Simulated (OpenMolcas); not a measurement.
Run report: CuF, excited-state calculation (part 1 of 4)

System: CuF, SMILES [F][Cu].
Method: CASPT2/ANO-RCC-VDZP, DKH2 (OpenMolcas 26.06).

The geometry comes from this level: PBE0-D4/def2-TZVP.

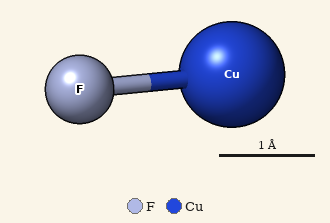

Figure 1. The structure (ball-and-stick view, seen at a tilt). Sticks mark near contacts.

**Input**
```
&GATEWAY
Coord
2
angstrom
F        0.751010      -0.268940       0.377080
Cu      -0.751010       0.268940      -0.377080
Basis=ANO-RCC-VDZP
Group=NoSym
&SEWARD
&RASSCF
FileOrb=$CurrDir/step2.RasOrb
Spin=1
Nactel=2 0 0
Inactive=18
Ras2=2
CIRoot=3 3 1
OrbListing=Few
OrbAppear=Compact
&CASPT2
Multistate=all
IPEA=0.1
Imaginary=0.3
```

Launch command:
```bash
export MOLCAS_MEM=1860
pymolcas step5.input > step5.log
```

**What the program printed**
```
--- Start Module: gateway ---

                                              &GATEWAY

                       available to each process: 1.9 GB of memory, 1 thread

++    Symmetry information:
      ---------------------

                    Character Table for C1

                             E
                    a        1  x, y, xy, Rz, z, xz, Ry, yz, Rx, I
--

++    Basis set information:
      ----------------------

      Basis set label: F.ANO-RCC...3S2P1D.

      Electronic valence basis set:
      ------------------
      Associated Effective Charge   9.000000 au
      Associated Actual Charge      9.000000 au
      Nuclear Model: Point charge

      Shell  nPrim  nBasis  Cartesian Spherical Contaminant
         s      14       3        X
         p       9       2        X
         d       4       1                 X

      Basis set label: CU.ANO-RCC...5S4P2D1F.

      Electronic valence basis set:
      ------------------
      Associated Effective Charge  29.000000 au
      Associated Actual Charge     29.000000 au
      Nuclear Model: Point charge

      Shell  nPrim  nBasis  Cartesian Spherical Contaminant
         s      21       5        X
         p      15       4        X
         d      10       2                 X
         f       6       1                 X
--

++    Molecular structure info:
      -------------------------

                    ************************************************
                    **** Cartesian Coordinates / bohr, angstrom ****
                    ************************************************

     Center  Label                x              y              z                     x              y              z
        1      F1               1.419203      -0.508223       0.712578              0.751010      -0.268940       0.377080
        2      CU2             -1.419203       0.508223      -0.712578             -0.751010       0.268940      -0.377080
--

            Nuclear Potential Energy             78.26594492 au

--- Stop Module: gateway /rc=_RC_ALL_IS_WELL_ ---

--- Start Module: seward ---

                                              &SEWARD

                       available to each process: 1.9 GB of memory, 1 thread

               SEWARD will generate:
                  Multipole Moment integrals up to order  2
                  Kinetic Energy integrals
                  Nuclear Attraction integrals (point charge)
                  One-Electron Hamiltonian integrals
                  Velocity integrals
                  Relativistic Douglas-Kroll-Hess integrals:
                    - Parametrization         : EXP
                    - DKH order of Hamiltonian: 2
                    - DKH order of Properties : 0
                         - multipole moment operators
                         - electric potential operators
                         - contact operators
                  Orbital angular momentum around ( -0.7610   0.2725  -0.3821 )
                  Velocity quadrupole around ( -0.7610   0.2725  -0.3821 )
                  Atomic mean-field integrals
                  Two-Electron Repulsion integrals

                   Integrals are discarded if absolute value <: 1.00E-14
                   Integral cutoff threshold is set to       <: 1.00E-16

            Nuclear Potential Energy             78.26594492 au

      Basis set specifications :
      Symmetry species         a
      Basis functions           48

--- Stop Module: seward /rc=_RC_ALL_IS_WELL_ ---
--- Module seward spent 5 seconds ---

--- Start Module: rasscf ---

                                              &RASSCF

                       available to each process: 1.9 GB of memory, 1 thread

      Header of the ONEINT file:
      --------------------------

      OrdInt status: non-squared

      Cartesian coordinates in angstrom:
      -----------------------------------------------------
      No.  Label        X            Y            Z
      -----------------------------------------------------
       1   F1         0.75101000  -0.26894000   0.37708000
       2   CU2       -0.75101000   0.26894000  -0.37708000
      -----------------------------------------------------
      Nuclear repulsion energy =   78.26594492

++    Wave function specifications:
      -----------------------------

      Number of closed shell electrons          36
      Number of electrons in active shells       2
      Max number of holes in RAS1 space          0
      Max nr of electrons in RAS3 space          0
      Number of inactive orbitals               18
      Number of active orbitals                  2
      Number of secondary orbitals              28
      Spin quantum number                      0.0
      State symmetry                             1
--

++    Orbital specifications:
      -----------------------

      Symmetry species                           1
                                                 a
      Frozen orbitals                            0
      Inactive orbitals                         18
      Active orbitals                            2
      RAS1 orbitals                              0
      RAS2 orbitals                              2
      RAS3 orbitals                              0
      Secondary orbitals                        28
      Deleted orbitals                           0
      Number of basis functions                 48
--

++    CI expansion specifications:
      ----------------------------

      Number of CSFs                             3
      Number of spin combinations                3
      Number of determinants                     4
      Number of root(s) required                 3
      Root chosen for geometry opt.              3
      CI roots used                              1     2     3
      weights                                0.333 0.333 0.333
      highest root included in the CI            3
      max. size of the explicit Hamiltonian      3
--

++    Optimization specifications:
      ----------------------------

      RASSCF algorithm: Conventional
      Maximum number of macro iterations       200
      Maximum number of SX iterations          100
      Threshold for RASSCF energy            1.000E-08
      Threshold for max MO rotation          1.000E-01
      Threshold for max BLB element          1.000E-04
      Level shift parameter                  5.000E-01
      Make Quasi-Newton update
--

      The MO-coefficients are taken from the file:
      step2.RasOrb
      Title: RASSCF average (pseudo-natural) orbitals

      Total molecular charge    0.00

      ************************************************************************************************************************
      *                                            Wave function control section                                             *
      ************************************************************************************************************************

                                         RASSCF iterations: Energy and convergence statistics
                                         ----------------------------------------------------

          iter iter root      energy       change     param      element    value   shift minimum  type update hh:mm:ss
 Nr of preliminary CI iterations:   1
      Total energies have been shifted. Add                -1000.00 au
        1   1    2    0  -752.52247877    0.00E+00  -1.15E-06   16  36 1 -9.48E-07   0.16   0.00    SX    NO    0:00:00
        2   1    2    0  -752.52247877   -1.34E-11   5.10E-07   19  24 1  3.52E-07   0.16   0.00    SX    NO    0:00:00
        3   1    2    0  -752.52247877   -5.68E-12  -1.70E-07   13  23 1 -1.47E-07   0.16   0.00    SX    NO    0:00:00
        4   1    2    0  -752.52247877   -1.59E-12   1.04E-07   19  24 1  7.13E-08   0.16   0.00    SX    NO    0:00:00
      Convergence after  4 iterations
        5   1    2    0  -752.52247877    1.59E-12   1.04E-07   18  26 1 -4.66E-08   0.16   0.00    SX    NO    0:00:00

      ************************************************************************************************************************
                                                      Wave function printout:
                       occupation of active orbitals, and spin coupling of open shells (u,d: Spin up or down)
      ************************************************************************************************************************

      Note: transformation to natural orbitals
      has been made, which may change the order of the CSFs.

      printout of CI-coefficients larger than  0.05 for root  1
      energy=   -1752.662922
      conf/sym  11     Coeff  Weight
             1  20  -0.26652 0.07103
             2  ud   0.22173 0.04917
             3  02   0.93798 0.87980

      printout of CI-coefficients larger than  0.05 for root  2
      energy=   -1752.592403
      conf/sym  11     Coeff  Weight
             1  20   0.65441 0.42825
             2  ud   0.75611 0.57170

      printout of CI-coefficients larger than  0.05 for root  3
      energy=   -1752.312111
      conf/sym  11     Coeff  Weight
             1  20   0.70762 0.50072
             2  ud  -0.61574 0.37914
             3  02   0.34662 0.12015

      Natural orbitals and occupation numbers for root  1
      sym 1:   0.164271   1.835729

      Natural orbitals and occupation numbers for root  2
      sym 1:   1.826954   0.173046

      Natural orbitals and occupation numbers for root  3
      sym 1:   1.993774   0.006226

      ************************************************************************************************************************
      *                                                    Final results                                                     *
      ************************************************************************************************************************

++    Final optimization conditions:
      ------------------------------

      Average CI energy                           -1752.52247877
      RASSCF energy for state  3                  -1752.31211135
      Super-CI energy                                -0.00000000
      RASSCF energy change                            0.00000000
      Max change in MO coefficients              -9.279E-08
      Max non-diagonal density matrix element     1.035E-07
      Maximum BLB matrix element                 -4.658E-08
      (orbital pair  18,  26 in symmetry   1)
      Norm of electronic gradient            8.621E-01
--

      Final state energy(ies):
      ------------------------

::    RASSCF root number  1 Total energy:  -1752.66292234
::    RASSCF root number  2 Total energy:  -1752.59240261
::    RASSCF root number  3 Total energy:  -1752.31211135

++    Molecular orbitals:
      -------------------

      Pseudonatural active orbitals and approximate occupation numbers

      MOLECULAR ORBITALS FOR SYMMETRY SPECIES 1: a

      INDEX  ENERGY  OCCUPATION COEFFICIENTS ...
          1 -332.7290    2.0000
                15 CU2    1s     ( 1.0000)
          2  -41.9518    2.0000
                16 CU2    2s     ( 1.0000)
          3  -36.1084    2.0000
                20 CU2    2px    ( 0.8512)  24 CU2    2py    (-0.3048)  28 CU2    2pz    ( 0.4274)
          4  -36.0873    2.0000
                20 CU2    2px    ( 0.5230)  24 CU2    2py    ( 0.5619)  28 CU2    2pz    (-0.6409)
          5  -36.0873    2.0000
                24 CU2    2py    (-0.7690)  28 CU2    2pz    (-0.6376)
          6  -26.2416    2.0000
                 1 F1     1s     ( 1.0000)
          7   -5.4448    2.0000
                17 CU2    3s     ( 1.0000)
          8   -3.6471    2.0000
                21 CU2    3px    ( 0.8507)  25 CU2    3py    (-0.3046)  29 CU2    3pz    ( 0.4271)
          9   -3.6359    2.0000
                21 CU2    3px    (-0.5235)  25 CU2    3py    (-0.5525)  29 CU2    3pz    ( 0.6486)
         10   -3.6359    2.0000
                25 CU2    3py    ( 0.7758)  29 CU2    3pz    ( 0.6298)
         11   -1.4953    2.0000
                 2 F1     2s     (-0.9762)
         12   -0.7865    2.0000
                32 CU2    3d2-   (-0.3067)  34 CU2    3d1-   (-0.4262)  36 CU2    3d0    ( 0.4701)  38 CU2    3d1+   ( 0.3209)
                40 CU2    3d2+   (-0.6032)
         13   -0.7865    2.0000
                 6 F1     2py    (-0.1089)  32 CU2    3d2-   (-0.6588)  34 CU2    3d1-   (-0.1359)  36 CU2    3d0    (-0.4589)
                38 CU2    3d1+   (-0.5109)  40 CU2    3d2+   (-0.1984)
         14   -0.7361    2.0000
                32 CU2    3d2-   (-0.1323)  34 CU2    3d1-   (-0.3585)  36 CU2    3d0    ( 0.5914)  38 CU2    3d1+   (-0.4713)
                40 CU2    3d2+   ( 0.5307)
         15   -0.7361    2.0000
                32 CU2    3d2-   ( 0.4820)  34 CU2    3d1-   (-0.7826)  36 CU2    3d0    (-0.3887)
         16   -0.6272    2.0000
                 2 F1     2s     (-0.1703)   4 F1     2px    (-0.7291)   6 F1     2py    ( 0.2611)   8 F1     2pz    (-0.3661)
                32 CU2    3d2-   (-0.1724)  38 CU2    3d1+   ( 0.2417)  40 CU2    3d2+   ( 0.2098)
         17   -0.5751    2.0000
                 4 F1     2px    (-0.5039)   6 F1     2py    (-0.3076)   8 F1     2pz    ( 0.7841)  36 CU2    3d0    (-0.1242)
                40 CU2    3d2+   ( 0.1118)
         18   -0.5751    2.0000
                 4 F1     2px    (-0.1075)   6 F1     2py    (-0.8827)   8 F1     2pz    (-0.4154)  32 CU2    3d2-   ( 0.1537)

         19   -0.1799    1.0000
                 2 F1     2s     (-0.1515)   4 F1     2px    ( 0.3469)   6 F1     2py    (-0.1242)   8 F1     2pz    ( 0.1742)
                18 CU2    4s     ( 0.7326)  19 CU2    5s     (-0.1061)  22 CU2    4px    (-0.2713)  30 CU2    4pz    (-0.1362)
                32 CU2    3d2-   (-0.2683)  34 CU2    3d1-   (-0.1347)  36 CU2    3d0    (-0.1350)  38 CU2    3d1+   ( 0.3762)
                40 CU2    3d2+   ( 0.3266)
         20   -0.2617    1.0000
                 4 F1     2px    ( 0.1629)  18 CU2    4s     (-0.6536)  19 CU2    5s     ( 0.1325)  32 CU2    3d2-   (-0.3133)
                34 CU2    3d1-   (-0.1573)  36 CU2    3d0    (-0.1576)  38 CU2    3d1+   ( 0.4393)  40 CU2    3d2+   ( 0.3813)

         21    0.1420    0.0000
                 2 F1     2s     (-0.1773)  18 CU2    4s     ( 0.2648)  19 CU2    5s     ( 0.9595)  22 CU2    4px    ( 0.2325)
                30 CU2    4pz    ( 0.1167)
         22    0.1490    0.0000
                 4 F1     2px    ( 0.1286)   6 F1     2py    ( 0.1267)   8 F1     2pz    (-0.1657)  22 CU2    4px    (-0.5349)
                26 CU2    4py    (-0.5270)  30 CU2    4pz    ( 0.6895)  31 CU2    5pz    ( 0.1030)
         23    0.1490    0.0000
                 6 F1     2py    (-0.1960)   8 F1     2pz    (-0.1470)  26 CU2    4py    ( 0.8154)  27 CU2    5py    ( 0.1219)
                30 CU2    4pz    ( 0.6116)
--

      Von Neumann Entropy (Root   1) =  0.40966

      Mulliken population analysis for root number:  1
      -----------------------------------------------

++    Molecular charges:
      ------------------

      Mulliken charges per centre and basis function type
      ---------------------------------------------------

                F1      CU2
      1s       2.0000  2.0000
      2s       1.9718  2.0000
      2px      1.7827  2.0000
      2pz      1.9250  2.0000
      2py      1.9486  2.0000
      3s      -0.0020  2.0000
      3px      0.0115  1.9995
      3pz      0.0046  1.9998
      3py      0.0034  1.9999
      4s       0.0000  0.7296
      3d2+     0.0012  1.8346
      3d1+     0.0014  1.7807
      3d0      0.0005  1.9711
      3d1-     0.0003  1.9711
      3d2-     0.0010  1.8882
      4px      0.0000  0.0502
      4pz      0.0000  0.0246
      4py      0.0000  0.0203
      5s       0.0000  0.0508
      4d2+     0.0000  0.0064
      4d1+     0.0000  0.0070
      4d0      0.0000  0.0045
      4d1-     0.0000  0.0029
      4d2-     0.0000  0.0065
      5px      0.0000  0.0000
      5pz      0.0000  0.0001
      5py      0.0000  0.0001
      4f3+     0.0000  0.0004
      4f2+     0.0000  0.0004
      4f1+     0.0000  0.0004
      4f0      0.0000  0.0002
      4f1-     0.0000  0.0000
      4f2-     0.0000  0.0004
      4f3-     0.0000  0.0004
      Total    9.6499 28.3501

      N-E     -0.6499  0.6499

      Total electronic charge=   38.000000

      Total            charge=   -0.000000
--

      Expectation values of various properties for root number:  1
      -----------------------------------------------------------

++    Molecular properties:
      ---------------------

      Charge (e):
                      =   -0.0000
      Dipole Moment (debye):
      Origin of the operator (angstrom)=   -0.4027    0.1442   -0.2022
                   X= -4.4763E+00               Y=  1.6030E+00               Z= -2.2475E+00           Total=  5.2591E+00
      Quadrupole Moment (debye*angstrom):
      Origin of the operator (angstrom)=   -0.4027    0.1442   -0.2022
                  XX= -1.9579E+01              XY=  6.4856E-01              XZ= -9.0935E-01              YY= -1.8000E+01
                  YZ=  3.2564E-01              ZZ= -1.8224E+01
      In traceless form (debye*angstrom)
                  XX= -1.4667E+00              XY=  9.7284E-01              XZ= -1.3640E+00              YY=  9.0159E-01
                  YZ=  4.8846E-01              ZZ=  5.6510E-01
--

      LoProp population analysis for root number:  1
      -----------------------------------------------

++    LoProp analysis:
      ----------------

++    Static properties:
      ------------------

      LoProp Charges per center

                   F1       CU2
      Nuclear      9.0000  29.0000
      Electronic  -9.7043 -28.2957

      Total       -0.7043   0.7043
--

      Natural Bond Order analysis for root number:  1
```

Time and hardware: the OpenMolcas run behind this (2 atoms in its input) needed 11 s of wall time on one thread of AMD EPYC 7R43 (Zen 3). The host was shared with other jobs.
